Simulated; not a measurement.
# The network of 75SiO₂–12Al₂O₃–12CaO (mol %) glass

A 75SiO₂–12Al₂O₃–12CaO (mol %) glass at 2.67 g/cm³. 125 atoms were held at 4500 K as a melt, then quenched to 300 K at 10 K/ps, with the pair potential of Pedone and co-workers (2006). After that the atoms were relaxed with PBEsol in the fixed cell.

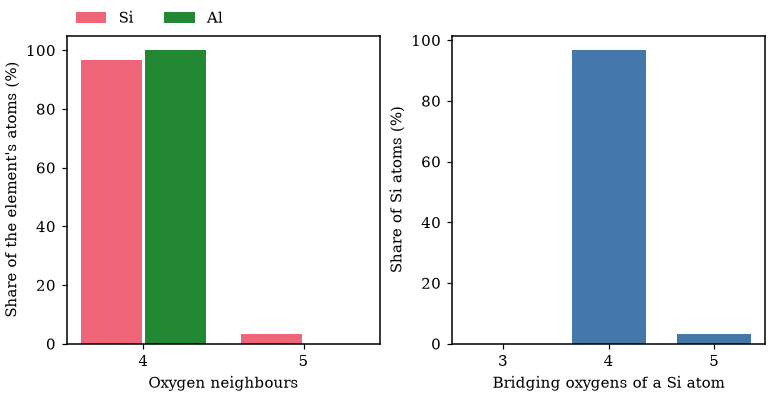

Of the 30 Si atoms 29 have four oxygen neighbours and 1 has five. All 10 Al atoms have four oxygen neighbours. Bonds to Ca aren't counted here. An oxygen bridges where it is bound to two or more Si or Al atoms: 78 of the 80 oxygens do, 2 hang on one such atom. On average a Si atom has 4.03 bridging oxygens. Neighbouring units (each a Si or Al atom with its oxygens) share one corner each, never an edge.

Values given without a source come from calculations.

Measured cost: 3.8 min on 4 threads of Arm Neoverse V1, shared host (relaxation of atoms, PBEsol, CaAl2Si6O16, 125 atoms, k-mesh 1×1×1, cutoff 420 eV).
